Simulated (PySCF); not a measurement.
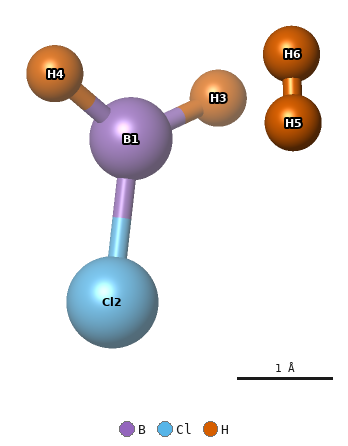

Fig. 1: The structure as given in the input (ball-and-stick view, seen at a tilt; atoms are numbered from 1 in the order of the input).

# Single-point calculation, with input and output: BH₄Cl

BH₄Cl, computed with RKS PBE-D4/def2-SVP, density fitting (PySCF 2.14.0).

The geometry is the reactant side of a reaction. The reaction was set up to form B1–H6 and Cl2–H5 and to break B1–Cl2 and H5–H6 (atoms counted from 1 in the order of the input); sticks are drawn by distance alone. The geometry comes from this level: PBE0-D4/def2-TZVP.

Input
```python
import json, numpy as np
from pyscf import gto, scf, dft, mp, cc
EV, BOHR = 27.211386245988, 0.529177210903
mol = gto.M(atom="""
B 0.681492 -0.245619 -0.621821
Cl 0.942656 1.351730 -1.245691
H -0.135947 -0.928462 -1.152643
H 1.340839 -0.601877 0.302449
H -1.425276 0.595134 1.296748
H -1.409568 -0.138730 1.434696
""", basis="def2-svp", charge=0, spin=0, max_memory=7225, verbose=0)
def mean_field(mol, dm=None):
    mf = dft.RKS(mol, xc="pbe").density_fit()
    mf.conv_tol = 1e-9; mf.grids.level = 4
    mf.kernel(dm0=dm)
    if not mf.converged: mf = mf.newton().run(mf.mo_coeff, mf.mo_occ)
    assert mf.converged
    return mf
def d4(mol):
    from pyscf.dispersion.dftd4 import DFTD4Dispersion
    real = gto.M(atom=[(mol.atom_pure_symbol(i), mol.atom_coord(i)) for i in range(6)], unit='B', charge=mol.charge, spin=None, basis='def2-svp', verbose=0)
    r = DFTD4Dispersion(real, xc="pbe", atm=True).get_dispersion(grad=True); return r["energy"], r["gradient"]
def energy_and_gradient(mol, dm=None):
    mf = mean_field(mol, dm); e, g = d4(mol)
    return mf, (mf.e_tot + e) * EV, (mf.nuc_grad_method().kernel()[:6] + g) * EV / BOHR
out = {}
mf = mean_field(mol); e = d4(mol)[0]
out.update(energy=(mf.e_tot + e) * EV, converged=True, dispersion=e * EV)
out['s2'] = mf.spin_square()[0]; out['nelec'] = mol.nelec
print(f"Total energy {out['energy']:.6f} eV, <S^2> {out['s2']:.4f}")
json.dump(out, open("out.json", "w"), default=float)
```

Run on 4 threads of INTEL XEON PLATINUM @ 2.10GHz, 23 GiB of memory available, shared host.

Launch command:
```bash
OMP_NUM_THREADS=4 python run.py
```

The program's output
```
Total energy -13252.553612 eV, <S^2> 0.0000
```

Summary

- outcome: converged
- total energy: −13252.5536 eV
- dispersion energy: −0.0595 eV
- wall time: 1.8 s (CPU time 4.8 s)
- peak memory: 0.27 GiB

Hardware: 4 threads of Intel Xeon Platinum 8581C. The machine was shared with other jobs.
